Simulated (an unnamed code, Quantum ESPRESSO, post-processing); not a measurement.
# Charging Ag(111), 4 layers, one monolayer of Li on fcc sites, part 4 of 7

How does the Fermi level of Ag(111), 4 layers, one monolayer of Li on fcc sites move as charge is added against a counter-electrode?

Quantum ESPRESSO 7.5; plane-wave DFT, PBE, GBRV ultrasoft pseudopotentials; geometry by the unnamed code with PAW datasets.

So far. Step 7 (Self-consistent run): The run needed 21 iterations to bring the estimated error under 1e-08 Ry. Step 7 (Self-consistent run): The electrode's potential over the Fermi level goes from 2.836 to 3.559 eV, the far face's from 4.511 to 4.502 eV.

### Step 8. Self-consistent run: charge 0.0109 e

q3.in

```
&control
  prefix = 'q3'
  outdir = './out'
  pseudo_dir = './pseudo'
  calculation = 'scf'
  tprnfor = .true.
/
&system
  ibrav = 0
  nat = 5
  ntyp = 2
  ecutwfc = 40
  ecutrho = 200
  occupations = 'smearing'
  smearing = 'mv'
  degauss = 0.02
  assume_isolated = 'esm'
  esm_bc = 'bc3'
  tot_charge = 0.0109
/
&electrons
  conv_thr = 1e-08
  mixing_beta = 0.4
  electron_maxstep = 120
  mixing_mode = 'local-TF'
  startingpot = 'file'
/
ATOMIC_SPECIES
  Ag  107.8682  ag_pbe_v1.4.uspp.F.UPF
  Li  6.9400  li_pbe_v1.4.uspp.F.UPF
CELL_PARAMETERS angstrom
  2.89206673507891 0.00000000002887 0.00000000000000
  1.44603336751446 2.50460326203269 0.00000000000000
  0.00000000000000 0.00000000000000 25.08408780300000
ATOMIC_POSITIONS crystal
  Ag  -0.000000000000 -0.000000000000 -0.069349329599
  Ag  0.333333333333 0.333333333333 0.024788540601
  Ag  0.666666666667 0.666666666667 0.120429363298
  Ag  -0.000000000000 -0.000000000000 0.217588327960
  Li  0.333333333333 0.333333333333 0.302174220258
K_POINTS automatic
  12 12 1 0 0 0
```

The run is started by

```
cp -r out/q2.save out/q3.save
OMP_NUM_THREADS=1 mpirun -n 4 pw.x -nk 4 -in q3.in > q3.out
```

The program printed:

```text
[banner, memory and clock lines left out]
Program PWSCF v.7.5 starts
[...]
Message from routine setup:
[...]
number of electrons       =        78.99
     number of Kohn-Sham states=           47
     kinetic-energy cutoff     =      40.0000  Ry
     charge density cutoff     =     200.0000  Ry
[...]
number of k points=    19  Marzari-Vanderbilt smearing, width (Ry)=  0.0200
[...]
Dense  grid:    58797 G-vectors     FFT dimensions: (  25,  25, 216)
[...]
The initial density is read from file :
[...]
negative rho (up, down):  1.742E-03 0.000E+00
     Starting wfcs are   57 randomized atomic wfcs
[...]
negative rho (up, down):  1.954E-03 0.000E+00
[...]
estimated scf accuracy    <       0.82010894 Ry
[...]
negative rho (up, down):  2.042E-03 0.000E+00
[...]
estimated scf accuracy    <       0.26459280 Ry
[...]
negative rho (up, down):  1.504E-03 0.000E+00
[...]
estimated scf accuracy    <       0.09070335 Ry
[...]
negative rho (up, down):  1.097E-03 0.000E+00
[...]
estimated scf accuracy    <       0.00534718 Ry
[...]
negative rho (up, down):  8.397E-04 0.000E+00
[...]
estimated scf accuracy    <       0.01035246 Ry
[...]
negative rho (up, down):  5.828E-04 0.000E+00
[...]
estimated scf accuracy    <       0.00622924 Ry
[...]
negative rho (up, down):  5.379E-04 0.000E+00
[...]
estimated scf accuracy    <       0.00241552 Ry
[...]
negative rho (up, down):  5.981E-04 0.000E+00
[...]
estimated scf accuracy    <       0.00157032 Ry
[...]
negative rho (up, down):  9.126E-04 0.000E+00
[...]
estimated scf accuracy    <       0.00058114 Ry
[...]
negative rho (up, down):  1.074E-03 0.000E+00
[...]
estimated scf accuracy    <       0.00182902 Ry
[...]
negative rho (up, down):  1.565E-03 0.000E+00
[...]
estimated scf accuracy    <       0.00021872 Ry
[...]
negative rho (up, down):  1.669E-03 0.000E+00
[...]
estimated scf accuracy    <       0.00007472 Ry
[...]
negative rho (up, down):  1.753E-03 0.000E+00
[...]
estimated scf accuracy    <       0.00000175 Ry
[...]
negative rho (up, down):  1.762E-03 0.000E+00
[...]
estimated scf accuracy    <       0.00000241 Ry
[...]
negative rho (up, down):  1.778E-03 0.000E+00
[...]
estimated scf accuracy    <       0.00000032 Ry
[...]
negative rho (up, down):  1.784E-03 0.000E+00
[...]
estimated scf accuracy    <       0.00000026 Ry
[...]
negative rho (up, down):  1.784E-03 0.000E+00
[...]
estimated scf accuracy    <       0.00000009 Ry
[...]
negative rho (up, down):  1.784E-03 0.000E+00
[...]
estimated scf accuracy    <       0.00000013 Ry
[...]
negative rho (up, down):  1.785E-03 0.000E+00
[...]
estimated scf accuracy    <       0.00000002 Ry
[...]
negative rho (up, down):  1.788E-03 0.000E+00
[...]
the Fermi energy is    -4.3143 ev
!    total energy              =   -1196.92497758 Ry
     estimated scf accuracy    <          6.3E-09 Ry
     smearing contrib. (-TS)   =       0.00029372 Ry
     internal energy E=F+TS    =   -1196.92527130 Ry
[...]
one-electron contribution = -101691.62023948 Ry
     hartree contribution      =   50822.72826756 Ry
     xc contribution           =    -119.28195870 Ry
     ewald contribution        =   49791.24865932 Ry
     convergence has been achieved in  20 iterations
     negative rho (up, down):  1.788E-03 0.000E+00
[...]
Total force =     0.008845     Total SCF correction =     0.000830
[...]
```

This step gave:

* Fermi energy: -4.314 eV
* vacuum line at the lower end of the cell, over the Fermi level: 4.499 eV
* slope of the potential above: 0.2781 eV/Å
* vacuum line at the upper end of the cell, over the Fermi level: 4.316 eV

The electrode's potential over the Fermi level goes from 3.559 to 4.316 eV, the far face's from 4.502 to 4.499 eV.

### Step 9. Self-consistent run: charge 0.0217 e

q4.in is the input of step 8 with these lines changed:

```diff
@@ -1,3 +1,3 @@
 &control
-  prefix = 'q3'
+  prefix = 'q4'
   outdir = './out'
@@ -18,3 +18,3 @@
   esm_bc = 'bc3'
-  tot_charge = 0.0109
+  tot_charge = 0.0217
 /
```

The run is started by

```
cp -r out/q3.save out/q4.save
OMP_NUM_THREADS=1 mpirun -n 4 pw.x -nk 4 -in q4.in > q4.out
```

The program printed:

```text
[banner, memory and clock lines left out]
Program PWSCF v.7.5 starts
[...]
Message from routine setup:
[...]
number of electrons       =        78.98
     number of Kohn-Sham states=           47
     kinetic-energy cutoff     =      40.0000  Ry
     charge density cutoff     =     200.0000  Ry
[...]
number of k points=    19  Marzari-Vanderbilt smearing, width (Ry)=  0.0200
[...]
Dense  grid:    58797 G-vectors     FFT dimensions: (  25,  25, 216)
[...]
The initial density is read from file :
[...]
negative rho (up, down):  1.788E-03 0.000E+00
     Starting wfcs are   57 randomized atomic wfcs
[...]
negative rho (up, down):  1.972E-03 0.000E+00
[...]
estimated scf accuracy    <       0.79070516 Ry
[...]
negative rho (up, down):  2.099E-03 0.000E+00
[...]
estimated scf accuracy    <       0.26351136 Ry
[...]
negative rho (up, down):  1.560E-03 0.000E+00
[...]
estimated scf accuracy    <       0.08661327 Ry
[...]
negative rho (up, down):  1.145E-03 0.000E+00
[...]
estimated scf accuracy    <       0.00432781 Ry
[...]
negative rho (up, down):  8.784E-04 0.000E+00
[...]
estimated scf accuracy    <       0.00873941 Ry
[...]
negative rho (up, down):  6.390E-04 0.000E+00
[...]
estimated scf accuracy    <       0.00567781 Ry
[...]
negative rho (up, down):  5.753E-04 0.000E+00
[...]
estimated scf accuracy    <       0.00271209 Ry
[...]
negative rho (up, down):  6.425E-04 0.000E+00
[...]
estimated scf accuracy    <       0.00123580 Ry
[...]
negative rho (up, down):  9.921E-04 0.000E+00
[...]
estimated scf accuracy    <       0.00045339 Ry
[...]
negative rho (up, down):  1.067E-03 0.000E+00
[...]
estimated scf accuracy    <       0.00196192 Ry
[...]
negative rho (up, down):  1.586E-03 0.000E+00
[...]
estimated scf accuracy    <       0.00025754 Ry
[...]
negative rho (up, down):  1.634E-03 0.000E+00
[...]
estimated scf accuracy    <       0.00002161 Ry
[...]
negative rho (up, down):  1.707E-03 0.000E+00
[...]
estimated scf accuracy    <       0.00000552 Ry
[...]
negative rho (up, down):  1.812E-03 0.000E+00
[...]
estimated scf accuracy    <       0.00000171 Ry
[...]
negative rho (up, down):  1.811E-03 0.000E+00
[...]
estimated scf accuracy    <       0.00000185 Ry
[...]
negative rho (up, down):  1.824E-03 0.000E+00
[...]
estimated scf accuracy    <       0.00000093 Ry
[...]
negative rho (up, down):  1.828E-03 0.000E+00
[...]
estimated scf accuracy    <       0.00000009 Ry
[...]
negative rho (up, down):  1.835E-03 0.000E+00
[...]
estimated scf accuracy    <       0.00000006 Ry
[...]
negative rho (up, down):  1.826E-03 0.000E+00
[...]
estimated scf accuracy    <       0.00000004 Ry
[...]
negative rho (up, down):  1.827E-03 0.000E+00
[...]
estimated scf accuracy    <       0.00000007 Ry
[...]
negative rho (up, down):  1.846E-03 0.000E+00
[...]
estimated scf accuracy    <       0.00000006 Ry
[...]
negative rho (up, down):  1.839E-03 0.000E+00
[...]
estimated scf accuracy    <       0.00000002 Ry
[...]
negative rho (up, down):  1.838E-03 0.000E+00
[...]
estimated scf accuracy    <       0.00000002 Ry
[...]
negative rho (up, down):  1.832E-03 0.000E+00
[...]
the Fermi energy is    -5.0945 ev
!    total energy              =   -1196.91929319 Ry
     estimated scf accuracy    <          5.0E-09 Ry
     smearing contrib. (-TS)   =       0.00037372 Ry
     internal energy E=F+TS    =   -1196.91966691 Ry
[...]
one-electron contribution = -101687.04835084 Ry
     hartree contribution      =   50818.15887128 Ry
     xc contribution           =    -119.27884667 Ry
     ewald contribution        =   49791.24865932 Ry
     convergence has been achieved in  24 iterations
     negative rho (up, down):  1.832E-03 0.000E+00
[...]
Total force =     0.008817     Total SCF correction =     0.000942
[...]
```

Numbers from this step:

| Quantity | Value |
| --- | --- |
| Fermi energy | -5.095 eV |
| vacuum line at the lower end of the cell, over the Fermi level | 4.490 eV |
| slope of the potential above | 0.5457 eV/Å |
| vacuum line at the upper end of the cell, over the Fermi level | 5.095 eV |

The electrode's potential over the Fermi level goes from 4.316 to 5.095 eV, the far face's from 4.499 to 4.490 eV.

### Step 10. SCF with pw.x: charge 0.0435 e

q5.in is the input of step 9 with these lines changed:

```diff
@@ -1,3 +1,3 @@
 &control
-  prefix = 'q4'
+  prefix = 'q5'
   outdir = './out'
@@ -18,3 +18,3 @@
   esm_bc = 'bc3'
-  tot_charge = 0.0217
+  tot_charge = 0.0435
 /
```

The run is started by

```
cp -r out/q4.save out/q5.save
OMP_NUM_THREADS=1 mpirun -n 4 pw.x -nk 4 -in q5.in > q5.out
```

The program printed:

```text
[banner, memory and clock lines left out]
Program PWSCF v.7.5 starts
[...]
Message from routine setup:
[...]
number of electrons       =        78.96
     number of Kohn-Sham states=           47
     kinetic-energy cutoff     =      40.0000  Ry
     charge density cutoff     =     200.0000  Ry
[...]
number of k points=    19  Marzari-Vanderbilt smearing, width (Ry)=  0.0200
[...]
Dense  grid:    58797 G-vectors     FFT dimensions: (  25,  25, 216)
[...]
The initial density is read from file :
[...]
negative rho (up, down):  1.831E-03 0.000E+00
     Starting wfcs are   57 randomized atomic wfcs
[...]
negative rho (up, down):  2.798E-03 0.000E+00
[...]
estimated scf accuracy    <       1.95525769 Ry
[...]
negative rho (up, down):  5.745E-03 0.000E+00
[...]
estimated scf accuracy    <       1.04090354 Ry
[...]
negative rho (up, down):  3.261E-03 0.000E+00
[...]
estimated scf accuracy    <       0.44560315 Ry
[...]
negative rho (up, down):  1.878E-03 0.000E+00
[...]
estimated scf accuracy    <       0.02306909 Ry
[...]
negative rho (up, down):  6.993E-04 0.000E+00
[...]
estimated scf accuracy    <       0.06654190 Ry
[...]
negative rho (up, down):  5.109E-04 0.000E+00
[...]
estimated scf accuracy    <       0.03844200 Ry
[...]
negative rho (up, down):  2.602E-04 0.000E+00
[...]
estimated scf accuracy    <       0.01863667 Ry
[...]
negative rho (up, down):  1.723E-04 0.000E+00
[...]
estimated scf accuracy    <       0.01680868 Ry
[...]
negative rho (up, down):  2.713E-04 0.000E+00
[...]
estimated scf accuracy    <       0.00913134 Ry
[...]
negative rho (up, down):  3.851E-04 0.000E+00
[...]
estimated scf accuracy    <       0.00108528 Ry
[...]
negative rho (up, down):  5.577E-04 0.000E+00
[...]
estimated scf accuracy    <       0.00163144 Ry
[...]
negative rho (up, down):  1.618E-03 0.000E+00
[...]
estimated scf accuracy    <       0.00011477 Ry
[...]
negative rho (up, down):  1.375E-03 0.000E+00
[...]
estimated scf accuracy    <       0.00005888 Ry
[...]
negative rho (up, down):  1.790E-03 0.000E+00
[...]
estimated scf accuracy    <       0.00010155 Ry
[...]
negative rho (up, down):  1.823E-03 0.000E+00
[...]
estimated scf accuracy    <       0.00001187 Ry
[...]
negative rho (up, down):  1.812E-03 0.000E+00
[...]
estimated scf accuracy    <       0.00000477 Ry
[...]
negative rho (up, down):  1.835E-03 0.000E+00
[...]
estimated scf accuracy    <       0.00000633 Ry
[...]
negative rho (up, down):  1.910E-03 0.000E+00
[...]
estimated scf accuracy    <       0.00000418 Ry
[...]
negative rho (up, down):  1.911E-03 0.000E+00
[...]
estimated scf accuracy    <       0.00000566 Ry
[...]
negative rho (up, down):  1.899E-03 0.000E+00
[...]
estimated scf accuracy    <       0.00000661 Ry
[...]
negative rho (up, down):  1.886E-03 0.000E+00
[...]
estimated scf accuracy    <       0.00001382 Ry
[...]
negative rho (up, down):  1.914E-03 0.000E+00
[...]
estimated scf accuracy    <       0.00000317 Ry
[...]
negative rho (up, down):  1.909E-03 0.000E+00
[...]
estimated scf accuracy    <       0.00000020 Ry
[...]
negative rho (up, down):  1.904E-03 0.000E+00
[...]
estimated scf accuracy    <       0.00000014 Ry
[...]
negative rho (up, down):  1.924E-03 0.000E+00
[...]
estimated scf accuracy    <       0.00000016 Ry
[...]
negative rho (up, down):  1.910E-03 0.000E+00
[...]
estimated scf accuracy    <       0.00000011 Ry
[...]
negative rho (up, down):  1.909E-03 0.000E+00
[...]
the Fermi energy is    -6.7463 ev
!    total energy              =   -1196.90766707 Ry
     estimated scf accuracy    <          2.5E-09 Ry
     smearing contrib. (-TS)   =       0.00052461 Ry
     internal energy E=F+TS    =   -1196.90819168 Ry
[...]
one-electron contribution = -101677.48008294 Ry
     hartree contribution      =   50808.59582656 Ry
     xc contribution           =    -119.27259462 Ry
     ewald contribution        =   49791.24865932 Ry
     convergence has been achieved in  27 iterations
     negative rho (up, down):  1.909E-03 0.000E+00
[...]
Total force =     0.009310     Total SCF correction =     0.000375
[...]
```

Read from the output:

| Quantity | Value |
| --- | --- |
| Fermi energy | -6.746 eV |
| vacuum line at the lower end of the cell, over the Fermi level | 4.500 eV |
| slope of the potential above | 1.087 eV/Å |
| vacuum line at the upper end of the cell, over the Fermi level | 6.745 eV |

The electrode's potential over the Fermi level goes from 5.095 to 6.745 eV, the far face's from 4.490 to 4.500 eV.

Gauss's law asks for a slope of 180.95 q/A = 1.087 eV/Å in the gap; the run gives 1.087.

Each curve counts from the Fermi level of its own run.

The potential energy (potential at -0.0217 e) oscillates, so the rows of the table below give means over windows of 2.44 Å about each position, cut where the curve ends. Its maxima inside the range that stand out by 2 % of the span (Å: eV): -0.6: 0.726, 1.9: 0.992, 4.2: 1.11, 6.6: 0.623, 10.1: 3.18. Its minima: -1.7: -22.6, 0.6: -22.7, 3.0: -22.6, 5.5: -22.7, 7.7: -3.56.

The runs together. Table of potential energy by z; means over each step:

```
 z (Å)  potential at -0.0217 e (eV)  potential at -0.0109 e (eV)  potential at 0 e (eV)  potential at 0.0109 e (eV)  potential at 0.0217 e (eV)  potential at 0.0435 e (eV)
-11.32                         4.51                         4.51                   4.50                        4.50                        4.49                        4.50
 -8.88                         4.50                         4.50                   4.49                        4.49                        4.49                        4.50
 -6.44                         4.48                         4.49                   4.49                        4.49                        4.48                        4.50
 -4.00                         3.96                         3.97                   3.97                        3.98                        3.97                        3.98
 -1.56                        -8.43                        -8.42                  -8.42                       -8.42                       -8.42                       -8.42
  0.88                        -8.60                        -8.59                  -8.59                       -8.59                       -8.59                       -8.59
  3.32                        -8.40                        -8.39                  -8.39                       -8.39                       -8.39                       -8.39
  5.76                        -8.56                        -8.56                  -8.56                       -8.56                       -8.56                       -8.56
  8.20                       -0.517                       -0.536                 -0.558                      -0.579                      -0.601                      -0.639
 10.64                         2.97                         3.18                   3.42                        3.69                        3.98                        4.63
```

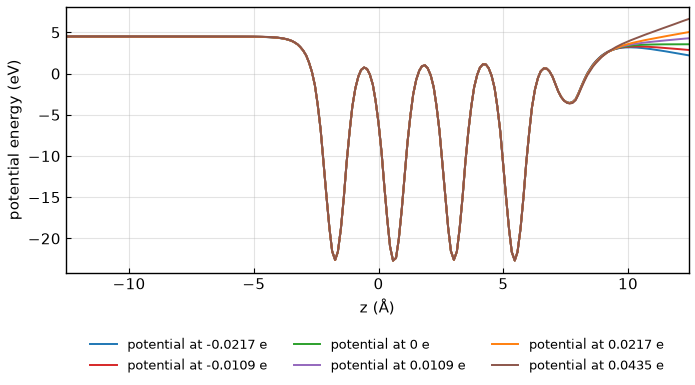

Potential energy, plotted against z.

### Step 11. Potential against charge, and the capacitance

Read from the output:

| Property | Result |
| --- | --- |
| mean capacitance (straight-line fit) | 3.135 μF/cm² |
| effective gap ε₀/C | 2.824 Å |

Electrode's potential less the Fermi level against charge of the slab:

```
charge of the slab (1e13 e/cm²)  electrode's potential less the Fermi level (eV)
                          -3.00                                             2.16
                          -1.50                                             2.84
                           0.00                                             3.56
                           1.50                                             4.32
                           3.00                                             5.09
                           6.01                                             6.75
```

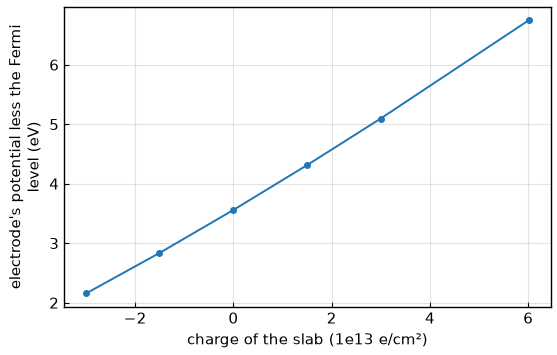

Electrode's potential less the Fermi level, plotted against charge of the slab.

Differential capacitance against charge of the slab:

```
charge of the slab (1e13 e/cm²)  differential capacitance (μF/cm²)
                          -2.25                               3.52
                          -0.75                               3.33
                           0.75                               3.19
                           2.25                               3.07
                           4.50                               2.92
```

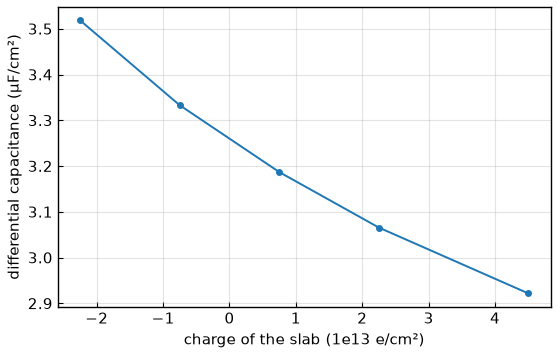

Differential capacitance, plotted against charge of the slab.

(Part 4 of 7 ends here.)

[Logs are printed without paths, hosts, clocks, repeated set-up lines and the standing remarks that a program may print on its own settings, such as how far it seeks lower states.]

[Hosts, paths, dates, database ids (printed as entryN), source tags and the programs' standing remarks are cut or masked in the printed files.]

[Maps of the electrostatic potential energy from the unnamed code leave out the sawtooth potential of an applied field or a dipole correction, so their vacuum need not be flat; planar profiles and work functions include it.]
